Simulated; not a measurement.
# A thicker film of BeS (110) from two thinner ones

In a field along its normal an insulating film takes a dipole p. Written as a length, p/(ε₀AE), it should grow by 1 − 1/ε for each ångström added.

How it was computed: unnamed code, plane waves with PAW datasets (the program's set soft_2), PBEsol; zincblende films relaxed at a bulk in-plane lattice constant near the measured one, then held in weak fields of both signs with a dipole correction (A is the cell's area, E the outer field).

| run | distance between the outer atoms (Å) | p/(ε₀AE) (Å) |
| --- | --- | --- |
| 5 units | 7.001 | 7.566 |
| 8 units | 12.120 | 11.731 |
| 12 units | 18.940 | ? |

Q: Estimate the withheld value from the rows shown.

Two rows fix a line: slope = (11.731 − 7.566) / (12.120 − 7.001) = 0.8136, intercept 1.8701. That slope means ε = 1/(1 − 0.8136) = 5.36. At 18.940 it gives 0.8136 × 18.940 + 1.8701 = 17.280 Å, beyond the rows fitted. Rounding of the rows alone allows about ±0.003 Å there; two rows can't show whether the line holds.

The run itself gives 17.276 Å: a miss of −0.004 Å, or 0.0 % of the value. The length is met to within 1 %, though ε is more sensitive than the length: the two thickest films give ε = 5.35.

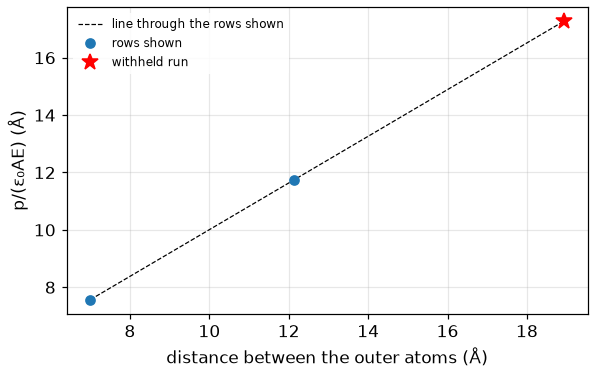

The fit and the withheld run.

**Limits.** This is the electronic response alone. A unit is one step of the cut along the normal (a plane, a pair of planes or a cell), and the layers relax along it, away from their bulk spacing where the functional's lattice constant differs from the one held.

Wall times in the study that this comes from, which may hold more runs than are used here (PBEsol, BeS, k-mesh 8×6×1, cutoff 420 eV), all on 4 threads of Arm Neoverse V1, shared host:

| run | atoms | runs | wall time |
| --- | --- | --- | --- |
| relaxation of atoms | 10 | 3 | 21 to 32 s each |
| SCF | 10 | 3 | 9.2 to 10 s each |
| relaxation of atoms | 16 | 1 | 66 s |
| SCF | 16 | 3 | 19 to 21 s each |
| relaxation of atoms | 24 | 3 | 92 s to 2.7 min each |
| SCF and DOS | 24 | 1 | 43 s |
| SCF | 24 | 2 | 45 s each |
